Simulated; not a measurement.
**AgF: Wannier-function calculation**

AgF (2 atoms in the cell), computed with DFT, PBE, plane waves, PAW, no spin polarisation.

The structure was built on a prototype by a generator. The geometry comes from this level: r2SCAN. It belongs to a series of runs on one base structure; here: one more shell. Figures and captions count atoms from 1; the log counts them from 0 in places.

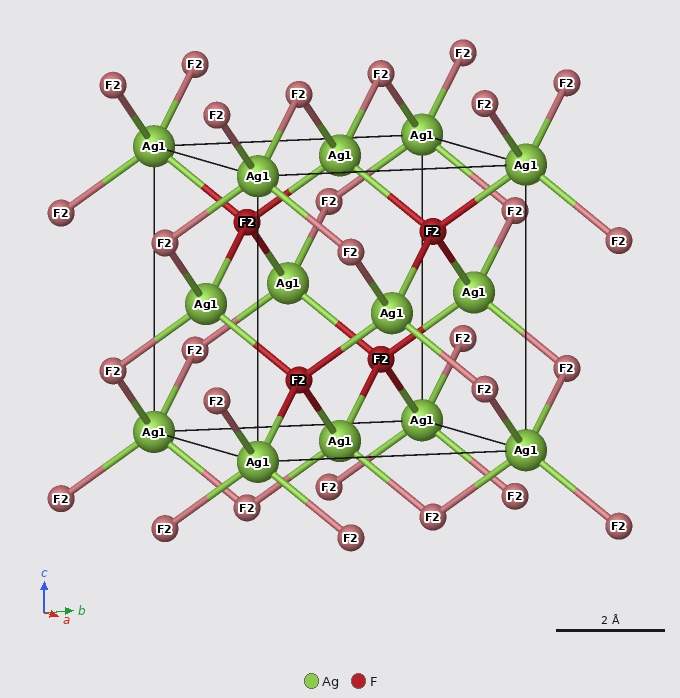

**Figure 1.** The input geometry (ball-and-stick view of the cell 4 times as large as that of the calculation, set on its symmetry axes, seen slightly off an axis; neighbours outside the cell are drawn fainter; atoms are numbered from 1 in the order of the input). An atom can appear more than once, as a periodic image.

### Input file
```yaml
crystal:
  lattice:
    - [0.0, 2.6741814736, 2.6741814736]
    - [2.6741814736, 0.0, 2.6741814736]
    - [2.6741814736, 2.6741814736, 0.0]
  atoms:
    - { symbol: Ag, position: [0.0, 0.0, 0.0] }
    - { symbol: F, position: [0.25, 0.25, 0.25] }
kpoints:
  mp_grid: { grid: [6, 6, 6] }
  band_path:
    path:
      - [[0.0, 0.0, 0.0], [-0.5, -0.5, 9.294210169282e-35], [-0.375, -0.375, 0.25]]
      - [[-0.375, 5.852589503168e-17, 0.375], [0.0, 0.0, 0.0], [-1.207293755956e-17, -1.207293755956e-17, 0.5], [-0.5, -0.25, 0.25], [-0.5, -0.5, 9.294210169282e-35]]
    npoints: 10
hamiltonian:
  xc: pbe
scf:
  occupations: { method: fermi_dirac, width: 0.02 }
  n_extra_bands: 6
output:
  forces: false
  stress: false
  eigenvalues: true
  wannier:
    kmesh: [6, 6, 6]
    projections:
      - { species: Ag, l: d, shell: 4 }
      - { species: F, l: p, shell: 2 }
      - { species: Ag, l: s, shell: 5 }
    minimise: true
    write_hr: true
    conv_tol: 1.0e-08
    max_iter: 1000
```

### File wannier.win
```
! dft wannier90 interface
! projections by site (counted from 0) and shell: 0 4D, 1 2P, 0 5S
! states of the run's bands (counted from 1): 6-13, combinations of 14-15
! their least projectability: 0.7865
num_bands = 9
num_wann  = 9
num_iter  = 2000
conv_tol = 1e-8
conv_window = 5
guiding_centres = true
write_hr = true

begin unit_cell_cart
Ang
                      0.0             2.6741814736             2.6741814736
             2.6741814736                      0.0             2.6741814736
             2.6741814736             2.6741814736                      0.0
end unit_cell_cart

begin atoms_frac
Ag                       0.0                      0.0                      0.0
F                       0.25                     0.25                     0.25
end atoms_frac

mp_grid = 6 6 6
```

Hardware: 4 threads of Arm Neoverse V1, 24 GiB of memory available, shared host.

Launch command:
```bash
dft run input.yaml --threads 4 --pin off --max-ram 3686MiB --backend cpu --events-out ev --progress --plain --runs-dir out
```

### Output
```
scf.n_extra_bands = 6 over 13 filled bands (N_el = 26.0): the run solves 19 bands
Engine: dft, aarch64-unknown-linux-gnu
Pseudopotentials: kind: paw
Pseudopotential: Ag, paw, valence charge 19, recommended cutoff 420 eV (normal), Ag.paw
Pseudopotential: F, paw, valence charge 7, recommended cutoff 420 eV (normal), F.paw
Functional definition: PBE
  parameter kappa = 0.804
  parameter beta = 0.06672455060314922
  exchange = pbe_x(kappa = kappa, mu = beta*pi^2/3)
  correlation = pbe_c(beta = beta)
Crystal: 2 atoms, lattice volume = 38.247 Å³
Basis set: ecut = 420 eV, 725 PW (Γ)
Bands: 19, of which v1, the nominal top of the filled ones, is band 13 counted from 1 (12 counted from 0)
Symmetry: 24 space group operations
Space group: F-43m (ITA 216), of the structure as read, at distance tolerance 3.4e-5 Å
k-points: 16 of 216 (time reversal used)
Non-local potential: Ag, projectors of the file, l = 0: 3, l = 1: 2, l = 2: 2, l = 3: 1
Non-local potential: F, projectors of the file, l = 0: 2, l = 1: 2, l = 2: 1
PAW form: soft (Blöchl's): semilocal exchange-correlation on the pseudo side does not see the compensation charge
PAW one-centre angular grid: Ag, 590 points (default); XC on 64 Gauss nodes
PAW one-centre angular grid: F, 110 points (default); XC on 64 Gauss nodes
Initial density: superposition of atomic densities (neutral atoms: chi_scale 0, normalization atom), corrected by the library's trained network
Initial wavefunctions: pseudopotential atomic-orbital guess
Functional: x = pbe(κ = 0.804, μ = 0.2195149727645171), c = pbe(β = 0.06672455060314922)
SCF iter   1: F=—  HF=-8397.856553 eV  |F-HF|=—  |Δ(HF+E_count)|=         —  Δρ=2.38e-3  dr2=2.42e-3  ethr=1.77e-3  ⟨swp⟩=5.3  Hψ=1373  notcnv=0
preconditioner: auto → none  [insulator: Δε(μ)=0.105 eV  Ē_g=15.505 eV  σ=0.020 eV  W_gap=0.83  n_scr=14 (ndim 8)  ℏωp=25.5 eV  f_vac=0.236  D(μ)=0.11/eV (n_scr^D=0)  ε∞_Penn≈3.7]
SCF iter   2: F=—  HF=-8397.856936 eV  |F-HF|=—  |Δ(HF+E_count)|=   3.84e-4  Δρ=1.48e-3  dr2=4.79e-4  ethr=9.32e-6  ⟨swp⟩=2.0  Hψ=632  notcnv=0  defer=23
SCF iter   3: F=—  HF=-8397.856863 eV  |F-HF|=—  |Δ(HF+E_count)|=   7.36e-5  Δρ=3.56e-4  dr2=2.88e-5  ethr=1.84e-6  ⟨swp⟩=2.5  Hψ=469  notcnv=0  defer=23
SCF iter   4: F=—  HF=-8397.856917 eV  |F-HF|=—  |Δ(HF+E_count)|=   5.43e-5  Δρ=9.65e-5  dr2=2.19e-6  ethr=1.11e-7  ⟨swp⟩=2.5  Hψ=492  notcnv=0  defer=23
SCF iter   5: F=—  HF=-8397.856917 eV  |F-HF|=—  |Δ(HF+E_count)|=   2.18e-7  Δρ=2.67e-5  dr2=2.21e-7  ethr=8.41e-9  ⟨swp⟩=2.1  Hψ=415  notcnv=0  defer=23
SCF iter   6: F=-8397.856917 eV  HF=-8397.856917 eV  |F-HF|=3.57e-8  |Δ(HF+E_count)|=   1.24e-7  Δρ=8.57e-6  dr2=1.30e-8  ethr=3.85e-10  ⟨swp⟩=5.7  Hψ=963  notcnv=0
SCF 1 converged in 6 iterations: F = -8397.856917 eV  dr2 = 1.30e-8
  greatest PAW one-centre occupation: 1.000 electrons in one spin orbital (limit 2), on the Ag atom at site 0 (counted from 0), in its partial waves of l = 0
NSCF: frozen V_eff on 62 k-points
NSCF: frozen V_eff on 19 k-points
WARN: eigensolver did not converge (k=4): 1 band(s) unlocked after 20 sweeps at ethr=1.05e-12 eV (storage-precision floor; scheduled 1.00e-12 eV) (lowest unlocked band 18, counted from 0; max residual 1.58e-5 eV among the unlocked bands, 1.58e-5 eV over every band; other slots of this pass that fall short are told together in one closing line; warning suppressed until the next SCF loop or pass starts)
WARN: eigensolver did not converge in 2 slots of this pass, the one above among them; of largest residual over every band (k=11): 1 band(s) unlocked (lowest unlocked band 18, counted from 0; max residual 6.58e-5 eV among the unlocked bands, 6.58e-5 eV over every band); of lowest unlocked band (k=4): band 18
the Wannier pass solved 19 of the 216 points of its mesh, and has the states at the others by symmetry: states obtained by the crystal's operations at points that were solved too leave a residual of 3.39e-13 eV (read by the count's bands and the next), within 6.67e-6 eV
NSCF: frozen V_eff on 19 k-points
the Wannier pass solved 19 of the 216 points of its mesh, and has the states at the others by symmetry: states obtained by the crystal's operations at points that were solved too leave a residual of 5.15e-13 eV (read by the count's bands and the next), within 6.67e-6 eV
SCF converged after 6 iterations
Free energy (F): -8397.856917 eV
Harris-Foulkes:  -8397.856917 eV  (|F-HF|=3.57e-8)
Internal energy: -8397.856549 eV  (E = F + TS)
E sigma→0 (E₀):  -8397.856733 eV
Entropy (-TS):   -0.000369 eV (-0.184 meV/atom)
Fermi energy:    5.962256 eV
--- Per-component energies (eV) ---
  E_band       = -416.930007
  E_kinetic    = 734.449286
  E_local      = -3716.313902  (includes V_loc(G=0)·N_el)
  E_nonlocal   = 158.411816
  E_hartree    = 1611.704781
  E_xc         = -262.050404
  E_vxc        = -333.481010  (∫ρ·V_xc dr)
  E_paw        = -4106.374161  (= ΣΔE_a)
  E_vpaw       = -483.405209  (= ΣTr[D̂ρ^β])
  E_aug_tail   = 0.002443  (compensation charges beyond the density's cutoff)
  E_ewald      = -2817.686409
  E_smearing   = -0.000369  (= −TS)
  E_closure    = 0.000000  (closes the sum)
  Σ components = -8397.856917   (vs F -8397.856917, Δ=0.00e0)
--- Band table (eV; the first three rows and the last of 16) ---
  k-point 0: bands = ["-82.9537", "-46.5025", "-46.5025", "-46.5025", "-16.0477", "1.5710", "1.5710", "1.5710", "4.5405", "4.5405", "5.9121", "5.9121", "5.9121", "5.9780", "18.9775", "18.9775", "18.9775", "23.3451", "23.7568"]
  k-point 1: bands = ["-82.9537", "-46.5039", "-46.5028", "-46.5028", "-16.0321", "1.5042", "1.6225", "1.6225", "4.5270", "4.5270", "5.5102", "5.8556", "5.8556", "6.8094", "16.7440", "18.9669", "18.9669", "22.0257", "23.3693"]
  k-point 2: bands = ["-82.9536", "-46.5067", "-46.5032", "-46.5032", "-16.0010", "1.5076", "1.7179", "1.7179", "4.5655", "4.5655", "4.8824", "5.6843", "5.6843", "8.5674", "13.6810", "18.7747", "18.7747", "21.0770", "23.2370"]
  k-point 15: bands = ["-82.9535", "-46.5072", "-46.5054", "-46.5047", "-15.9661", "1.4930", "1.9012", "2.0524", "4.4554", "4.5211", "4.7578", "4.9499", "5.4137", "12.4455", "12.4468", "15.1517", "15.5957", "20.4770", "24.0540"]
Wannier search: line search 1 of at most 1000: gauge-dependent spread (as the search counts it) 0.5375031 Å², largest recent change 2.1e-1 Å² and fall left 1.5e-3 Å² against conv_tol 1.0e-8 Å², 0 stops escaped
WARN: [file] 40 periodic images of 40 elements of H(R) lie 4.88e-4 to 1.95e-3 Å beyond their element's nearest image, near the 9.77e-4 Å window within which an element is shared among its images; whether they share it moves the interpolated H(k) by 3.7e-3 eV (Frobenius norm, root mean square over the Brillouin zone); at the model's own mesh points H(k) does not change
```

### File wannier.spreads.toml
```
omega_i_ang2 = 9.30825501084383
omega_d_ang2 = 0.0896968472180042
omega_od_ang2 = 0.435663142819187
omega_total_ang2 = 9.833615000881021
least_projectability = 0.7865125819184491
b_vectors_match_mmn = true
n_iter = 38
converged = true
rejected_fitted_steps = 0

[[wannier]]
r = [1.3303212512781273, 1.3237390572738081, 1.3303507805134382]
spread = 0.626376931950186

[[wannier]]
r = [1.3303220016908, 1.3438301166728273, 1.3504427725065724]
spread = 0.6263771070606712

[[wannier]]
r = [1.3504095506873575, 1.3438894250602353, 1.3302922476539132]
spread = 0.6264713226501692

[[wannier]]
r = [0.012881167525483175, -0.0000043225312862102275, 0.000004676859283005068]
spread = 0.6871330490359338

[[wannier]]
r = [-0.0182937511714697, -0.010445822258905661, 0.010437270384925628]
spread = 0.6886283797924034

[[wannier]]
r = [-0.018297235794950798, 0.010450386792717233, -0.010440375396457693]
spread = 0.6886420802083856

[[wannier]]
r = [0.012710118752344075, -0.026725713726353278, 0.02672188114175454]
spread = 0.6903984149502267

[[wannier]]
r = [0.01276657375949494, 0.026739094501885097, -0.026736687655947465]
spread = 0.6904043282535679

[[wannier]]
r = [-0.0017039315281749325, -0.00009224965291249497, 0.0000918370784893188]
spread = 4.509183386979551

[[curvature_check]]
after_line_search = 9
omega_tilde_before_ang2 = 0.5345931697518062
krylov_steps = 81
lowest_ritz_value_ang2 = -0.004611516244895873
residual_ang2 = 1.1715727741402297e-20
settled = true
first_negative_step = 3
curvature_along_ang2 = -0.011716730241355498
angle_rad = 1.2033645553973515
omega_tilde_after_ang2 = 0.5281239297696038
outcome = "escaped"

[[curvature_check]]
after_line_search = 38
omega_tilde_before_ang2 = 0.5253599900371912
krylov_steps = 40
lowest_ritz_value_ang2 = 0.0004344983044468378
residual_ang2 = 4.972549717658605e-12
settled = true
outcome = "no-negative-curvature"
```

### Results in brief

| quantity | value |
| --- | --- |
| outcome | converged |
| space group (tolerance 0.01 Å) | F-43m (216) |
| electrons treated | 26 |
| free energy | −8397.8569 eV |
| total spread of the Wannier functions | 9.834 Å² |
| Fermi energy | 5.962 eV |
| band gap | 0.07 eV |
| wall time | 2.2 s (CPU time 7.4 s) |
| peak memory | 0.35 GiB |

### Remarks

Settings chosen away from the usual ones: one more shell. Warnings of the run: the eigensolver left some states unconverged.
